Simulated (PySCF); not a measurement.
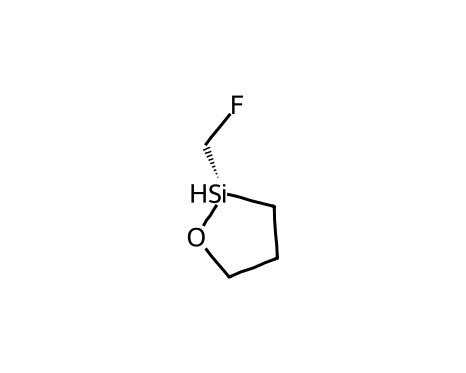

2D structure.

Question: Write the SMILES.

Answer: FC[Si@@H]1CCCO1

Question: Give the formula, hydrogens included.

Answer: C4H9FOSi.

Question: An optimisation with PBE0-D3(BJ)/def2-SVP gave a structure of which point group?

Answer: C1.

More results for the same structure follow; atom numbers are the same in all pictures, views and colours differ. The geometry was computed by an optimisation with PBE0-D3(BJ)/def2-SVP. No frequency run is at hand to confirm it as a minimum.

### Excitation

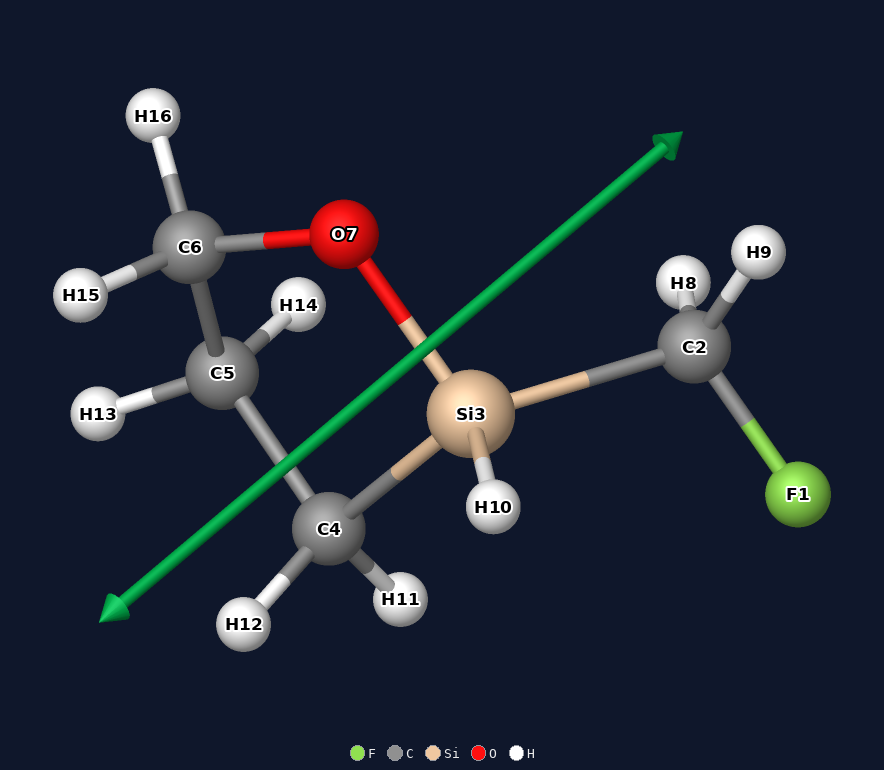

The double arrow shows the direction of the transition dipole to excited singlet state 4 (its length means nothing). No frequency run is at hand to confirm it as a minimum. Method: TDDFT CAM-B3LYP/def2-SVPD, vertical, IEF-PCM chloroform (non-equilibrium linear response), core orbitals frozen in the response (PySCF 2.14.0).

Question: Give its energy, strength and character.

Answer: 8.05 eV (154 nm), oscillator strength 0.10, mainly HOMO → LUMO+2 (weight 0.76); transition dipole 1.81 D.

### Quadrupole coupling

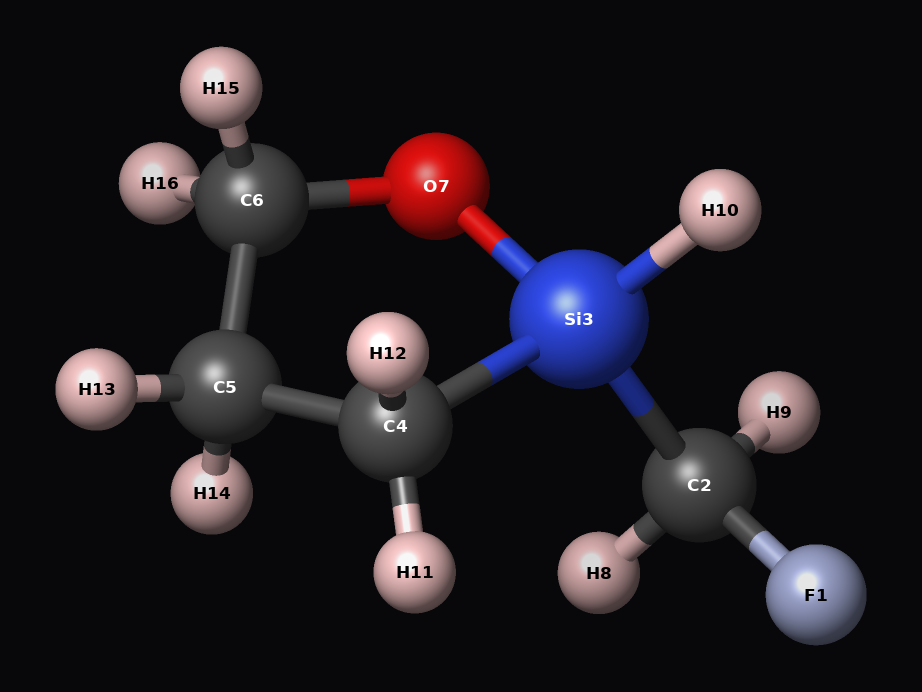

No frequency run is at hand to confirm it as a minimum. Electric field gradients from the ground-state density, PBE0/pcSseg-1 (PySCF 2.14.0), non-relativistic apart from any core potentials.

Give the largest field-gradient component, the quadrupole coupling constant and the asymmetry for 17O at O7 (Q = −25.6 mb).

```csv
atom,V_zz (a.u.),e²qQ/h (MHz),η
O7,1.694,−10.19,0.46
```

### Charges

The questions are on IAO charges. No frequency run is at hand to confirm it as a minimum. Properties computed with PBE0/pcSseg-1, gas phase (PySCF 2.14.0).

List the IAO charges.

```csv
atom,value (e)
F1,−0.32
C2,−0.26
Si3,1.12
C4,−0.56
C5,−0.27
C6,−0.05
O7,−0.65
H8,0.14
H9,0.15
H10,−0.14
H11,0.15
H12,0.15
H13,0.14
H14,0.13
H15,0.12
H16,0.14
```

Wall-clock times with 16 atoms in the input: PBE0/pcSseg-1 NMR shielding, 46 s on one thread of AMD EPYC 7R43; TDDFT CAM-B3LYP/def2-SVPD, 57 s on one thread of AMD EPYC 7R43; PBE0-D3(BJ)/def2-SVP geometry optimisation, 1.8 min on one thread of Arm Neoverse V2. This isn't a like-for-like benchmark. The hosts were shared with other jobs, which can slow a run.
